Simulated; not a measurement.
# A CaSnO3/PbZrO3 heterostructure: alignment and tunnelling, part 2 of 6

Aim: the band alignment of CaSnO3/PbZrO3 and what a thin layer of the second crystal passes. The lead is CaSnO3 perovskite(001) and the layer set into it PbZrO3 perovskite(001), on a common net of side 4.06 Å (+0.0 % and -3.1 % against typed lattice constants near PBE's). Layer spacings come from each crystal relaxed along the normal on that net, and the joins take the mean spacing. The first steps treat the bulk crystals alone. PBEsol has lattice constants of its own, so the true strain differs.

PBEsol DFT, plane waves, PAW files (the session's first sound run).

So far. Step 3 (The bulk crystal and its band edges, strain 0, crystal …): The searched edges give 1.51 eV, as on the mesh.

The structure was built from a prototype and need not be the compound's stable phase.

### Step 4. Relaxing along the normal, strain -0.031, crystal PbZrO3 perovskite(001)

System of this step: ZrPbO3 (PbZrO3). The structure is tetragonal, space group P4/mmm (No. 123). The conventional cell has a = 4.060 Å, b = 4.060 Å, c = 4.281 Å, α = 90.00°, β = 90.00°, γ = 90.00°. Nearest to O lie 2 Zr at 2.14 Å. Nearest to Pb lie 12 O at 2.87 to 2.95 Å. Nearest to O lie 2 Zr at 2.03 Å. Zr has 6 O at 2.03 to 2.14 Å nearest. Farther neighbours and most contacts between anions are not listed.

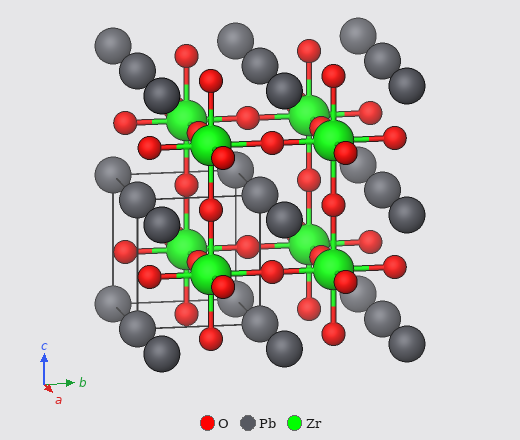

The cell of this step (oxygen red, lead dark grey, zirconium green). 2×2×2 cells are drawn. Some periodic images of atoms are drawn too.

The crystal is held to the common net and relaxed along the normal.

File input.yaml:

```yaml
crystal:
  lattice:
    - [4.06, 0.0, 0.0]
    - [0.0, 4.06, 0.0]
    - [0.0, 0.0, 4.281]
  atoms:
    - { symbol: O, position: [0.5, 0.5, 0.0] }
    - { symbol: Pb, position: [0.0, 0.0, 0.0] }
    - { symbol: O, position: [0.5, 0.0, 0.5] }
    - { symbol: O, position: [0.0, 0.5, 0.5] }
    - { symbol: Zr, position: [0.5, 0.5, 0.5] }
kpoints:
  mp_grid: { grid: [6, 6, 6] }
scf:
  occupations: { method: fixed }
  max_iter: 120
hamiltonian:
  xc: pbesol
output: {}
relax:
  f_tol: 0.01
  max_steps: 40
  cell: { fix: [a, b, angles] }
```

Run with:

```console
$ dft run input.yaml --threads 8 --pin off --max-ram 20480MiB --backend cpu --events-out ev --progress --plain --runs-dir out
```

Numbers of over 12 decimals in the logs are rounded to 6 here.

Output:

```text
[...]
Crystal: 5 atoms, lattice volume = 70.566 Å³
Basis set: ecut = 420 eV, 1383 PW (Γ), exchange–correlation on 60×60×60 points (8 copies of the dense FFT grid, shifted against one another)
Bands: 27, of which v1, the nominal top of the filled ones, is band 22 counted from 1 (21 counted from 0)
Symmetry: 16 space group operations
[...]
k-points: 40 of 216
[...]
SCF iter   1: F=—  HF=-17570.760205 eV  |F-HF|=—  |Δ(HF+E_count)|=         —  Δρ=1.73e-2  dr2=1.89e-1  ethr=1.77e-3  ⟨swp⟩=4.8  Hψ=4353  notcnv=0  defer=99
[...]
SCF iter   7: F=-17570.716760 eV  HF=-17570.716760 eV  |F-HF|=3.57e-9  |Δ(HF+E_count)|=   2.22e-8  Δρ=6.86e-6  dr2=2.91e-8  ethr=2.27e-10  ⟨swp⟩=4.2  Hψ=3730  notcnv=0
SCF 1 converged in 7 iterations: F = -17570.716760 eV  dr2 = 2.91e-8
[...]
relax step   1: F+E_penalty+E_count = -17570.71675973 eV  Δ(F+E_penalty+E_count) = +0.000e0 eV  max|allowed force component| = 1.901e-29 eV/Å  Δτ_max = 0.0000 Å  P = +1.888 GPa  Ω = 70.566 Å³  fix = [a, b, alpha, beta, gamma]  reactions: a +5.820, b +5.820 GPa  (7 SCF iters, dr2 threshold 1.00e-7 eV, accepted)
Crystal: 5 atoms, lattice volume = 69.098 Å³
Basis set: ecut = 420 eV, 1359 PW (Γ), exchange–correlation on 60×60×60 points (8 copies of the dense FFT grid, shifted against one another)
[...]
SCF iter   6: F=-17570.750045 eV  HF=-17570.750044 eV  |F-HF|=1.91e-7  |Δ(HF+E_count)|=   4.29e-7  Δρ=2.25e-5  dr2=3.38e-7  ethr=1.14e-9  ⟨swp⟩=3.6  Hψ=4568  notcnv=0
SCF 2 converged in 6 iterations: F = -17570.750045 eV  dr2 = 3.38e-7
relax step   2: F+E_penalty+E_count = -17570.75004466 eV  Δ(F+E_penalty+E_count) = -3.328e-2 eV  max|allowed force component| = 7.967e-30 eV/Å  Δτ_max = 0.0000 Å  P = +5.355 GPa  Ω = 69.098 Å³  energy of the carried Pulay correction = +5.162e-3 eV  fix = [a, b, alpha, beta, gamma]  reactions: a +8.002, b +8.002 GPa  (6 SCF iters, dr2 threshold 5.00e-7 eV, accepted)
Crystal: 5 atoms, lattice volume = 69.113 Å³
[...]
SCF iter   5: F=-17570.749995 eV  HF=-17570.749995 eV  |F-HF|=3.49e-10  |Δ(HF+E_count)|=   4.05e-9  Δρ=1.82e-6  dr2=1.96e-9  ethr=2.10e-11  ⟨swp⟩=4.6  Hψ=3480  notcnv=0
SCF 3 converged in 5 iterations: F = -17570.749995 eV  dr2 = 1.96e-9
relax step   3: F+E_penalty+E_count = -17570.74999465 eV  Δ(F+E_penalty+E_count) = +5.000e-5 eV  max|allowed force component| = 6.200e-29 eV/Å  Δτ_max = 0.0000 Å  P = +5.317 GPa  Ω = 69.113 Å³  energy of the carried Pulay correction = +5.110e-3 eV  fix = [a, b, alpha, beta, gamma]  reactions: a +7.979, b +7.979 GPa  (5 SCF iters, dr2 threshold 9.22e-9 eV, accepted)
[...]
relax step   4: F+E_penalty+E_count = -17570.74579662 eV  Δ(F+E_penalty+E_count) = +4.198e-3 eV  max|allowed force component| = 1.319e-28 eV/Å  Δτ_max = 0.0000 Å  P = +5.210 GPa  Ω = 69.113 Å³  fix = [a, b, alpha, beta, gamma]  reactions: a +7.908, b +7.908 GPa  stress off target by 1.87e-1 GPa on what of the cell is left free  SCF on the basis re-selected at this cell (its energy is not comparable with the rows above)  (7 SCF iters)
[...]
relax step   5: F+E_penalty+E_count = -17570.74596694 eV  Δ(F+E_penalty+E_count) = -1.703e-4 eV  max|allowed force component| = 1.191e-28 eV/Å  Δτ_max = 0.0000 Å  P = +5.314 GPa  Ω = 69.072 Å³  energy of the carried Pulay correction = +1.466e-4 eV  fix = [a, b, alpha, beta, gamma]  reactions: a +7.971, b +7.971 GPa  (5 SCF iters, dr2 threshold 8.74e-8 eV, accepted)
[...]
SCF iter   5: F=-17570.745928 eV  HF=-17570.745928 eV  |F-HF|=2.55e-11  |Δ(HF+E_count)|=  1.53e-10  Δρ=4.39e-7  dr2=3.08e-11  ethr=1.00e-12  ⟨swp⟩=3.2  Hψ=4606  notcnv=0
SCF 6 converged in 5 iterations: F = -17570.745928 eV  dr2 = 3.08e-11
relax step   6: F+E_penalty+E_count = -17570.74592751 eV  Δ(F+E_penalty+E_count) = +3.943e-5 eV  max|allowed force component| = 1.508e-28 eV/Å  Δτ_max = 0.0000 Å  P = +5.312 GPa  Ω = 69.072 Å³  fix = [a, b, alpha, beta, gamma]  reactions: a +7.970, b +7.970 GPa  stress off target by 3.48e-3 GPa on what of the cell is left free  SCF on the basis re-selected at this cell (its energy is not comparable with the rows above)  (5 SCF iters)
[...]
SCF converged after 5 iterations
Free energy (F): -17570.745928 eV
[...]
Internal energy: -17570.745928 eV  (E = F + TS)
E sigma→0 (E₀):  -17570.745928 eV
Fermi energy:    10.107836 eV
[...]
--- Stress (GPa, compression-positive) ---
        7.970059       0.000000       0.000000
        0.000000       7.970059       0.000000
        0.000000       0.000000      -0.003483
  P = ⅓ Tr σ = 5.3122 GPa (53.122 kbar)
--- Relaxed structure (4 steps of the walk, 4 accepted, 2 SCFs on fresh bases) ---
[...]
cell:  # Å, volume = 69.0721 Å³
    - [4.06, 0.0, 0.0]
    - [0.0, 4.06, 0.0]
    - [0.0, 0.0, 4.190351]
  atoms:
    - { symbol: O, position: [0.500000, 0.500000, 0.0] }
    - { symbol: Pb, position: [0, 0, 0.0] }
    - { symbol: O, position: [0.500000, 0, 0.500000] }
    - { symbol: O, position: [0, 0.500000, 0.500000] }
    - { symbol: Zr, position: [0.500000, 0.500000, 0.500000] }
```

It took 2.6 s on 8 threads of INTEL XEON PLATINUM 8581C at 2.10GHz (Emerald Rapids), shared host; peak memory 0.55 GiB.

Relaxation path:

```tsv
step	energy less that of the first step (eV)	largest force component (eV/Å)	pressure (GPa)	volume (Å³)
1	0.0000	0.0000	1.89	70.57
2	-0.0333	0.0000	5.35	69.10
3	-0.0332	0.0000	5.32	69.11
4*	-0.0290	0.0000	5.21	69.11
5	-0.0292	0.0000	5.31	69.07
6*	-0.0292	0.0000	5.31	69.07
```

Relaxation steps marked * repeat the geometry before them on a plane-wave basis chosen anew for their cell, so energy and pressure can jump there.

The run keeps the 16 symmetry operations that it works with, so distortions that break them were not tested.

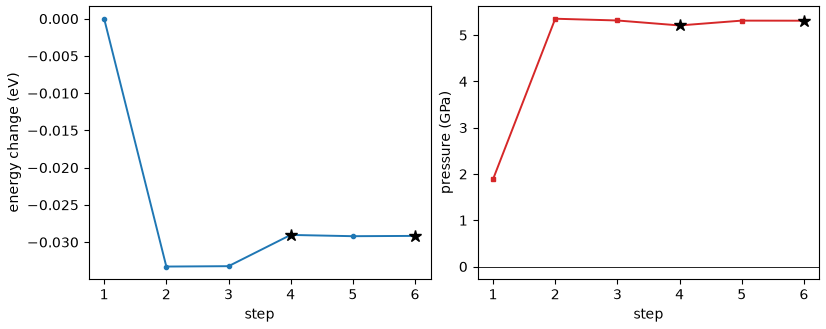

Energy and pressure along the relaxation. Stars mark steps on a basis chosen anew.

```tsv
conventional cell, symmetrised	before	after	change
a (Å)	4.060	4.060	+0.0 %
b (Å)	4.060	4.060	+0.0 %
c (Å)	4.281	4.190	-2.1 %
volume (Å³/atom)	14.11	13.81	-2.1 %
```

Final coordinates:

```cif
data_structure
_symmetry_space_group_name_H-M 'P 1'
_symmetry_Int_Tables_number 1
_cell_length_a 4.0600
_cell_length_b 4.0600
_cell_length_c 4.1904
_cell_angle_alpha 90.000
_cell_angle_beta 90.000
_cell_angle_gamma 90.000
_cell_volume 69.07
loop_
_atom_site_label
_atom_site_type_symbol
_atom_site_fract_x
_atom_site_fract_y
_atom_site_fract_z
_atom_site_occupancy
O1 O 0.50000 0.50000 0.00000 1
Pb2 Pb 0.00000 0.00000 0.00000 1
O3 O 0.50000 0.00000 0.50000 1
O4 O 0.00000 0.50000 0.50000 1
Zr5 Zr 0.50000 0.50000 0.50000 1
```

Numbers from this step:

```
free energy  : -17570.7459 eV
Fermi energy : 10.11 eV
pressure     : 5.312 GPa
```

The cell shrank by 2.1 % in volume.

### Step 5. Band edges, strain -0.031, crystal PbZrO3 perovskite(001)

The band edges of the next crystal.

input.yaml: that of step 4 with these lines changed.

```diff
@@ -4,3 +4,3 @@
     - [0.0, 4.06, 0.0]
-    - [0.0, 0.0, 4.281]
+    - [0.0, 0.0, 4.19035143]
   atoms:
@@ -13,2 +13,3 @@
   mp_grid: { grid: [6, 6, 6] }
+  band_path: { path: [VBM, CBM], npoints: 24 }
 scf:
@@ -18,6 +19,7 @@
   xc: pbesol
-output: {}
-relax:
-  f_tol: 0.01
-  max_steps: 40
-  cell: { fix: [a, b, angles] }
+output:
+  eigenvalues: true
+checkpoint:
+  write: PbZrO3.run
+  compress: false
+  write_wavefunctions: false
```

Output:

```text
[...]
Crystal: 5 atoms, lattice volume = 69.072 Å³
Basis set: ecut = 420 eV, 1359 PW (Γ)
Bands: 27, of which v1, the nominal top of the filled ones, is band 22 counted from 1 (21 counted from 0)
Symmetry: 16 space group operations
[...]
k-points: 40 of 216
[...]
SCF iter   1: F=—  HF=-17570.789888 eV  |F-HF|=—  |Δ(HF+E_count)|=         —  Δρ=1.75e-2  dr2=1.88e-1  ethr=1.77e-3  ⟨swp⟩=4.9  Hψ=4385  notcnv=0  defer=103
[...]
SCF iter   7: F=-17570.745897 eV  HF=-17570.745897 eV  |F-HF|=6.67e-9  |Δ(HF+E_count)|=   8.54e-8  Δρ=5.20e-6  dr2=1.42e-8  ethr=2.27e-10  ⟨swp⟩=8.0  Hψ=3509  notcnv=0
SCF 1 converged in 7 iterations: F = -17570.745897 eV  dr2 = 1.42e-8
[...]
SCF converged after 7 iterations
Free energy (F): -17570.745897 eV
[...]
Internal energy: -17570.745897 eV  (E = F + TS)
E sigma→0 (E₀):  -17570.745897 eV
Fermi energy:    10.107843 eV
[...]
--- Band table (eV; the first three rows and the last of 40) ---
  k-point 0: bands = [... 18 lower, 8.9405, 9.5725, 9.7227, 9.7227, 13.7547, 13.7547, 13.8318, 16.5459, ... 1 higher]
  k-point 1: bands = [... 18 lower, 8.8112, 9.0035, 9.6892, 9.6892, 13.8388, 14.2388, 14.2388, 15.3010, ... 1 higher]
  k-point 2: bands = [... 18 lower, 8.7087, 9.3128, 9.6722, 9.6722, 13.5154, 13.8530, 15.0110, 15.0110, ... 1 higher]
  k-point 39: bands = [... 18 lower, 6.4835, 9.9234, 9.9234, 10.0335, 15.8589, 15.8589, 15.8823, 17.4548, ... 1 higher]
```

Elapsed: 1.5 s, on 8 threads; peak memory 0.5 GiB; 8.4 s of CPU time.

This step gave:

```yaml
gap_on_the_k_mesh: 2.247 eV
gap_on_path: 2.247 eV, by band count; negative where bands overlap
edge_places_on_path: 0, 0 1/A along the path
```

Levels at VBM (eV): -7.14, -4.15, -2.92, -2.76, -1.78, -1.57, -1.44, -0.59, -0.44, 0.00, 2.25, 3.70, 5.07, 5.23, 6.84.

The searched edges give 2.25 eV, as on the mesh.

[end of part 2 of 6]

[Logs are printed without paths, hosts, clocks, repeated set-up lines and the standing remarks that a program may print on its own settings, such as how far it seeks lower states.]

[Hosts, paths, dates, database ids (printed as entryN), source tags and the programs' standing remarks are cut or masked in the printed files.]
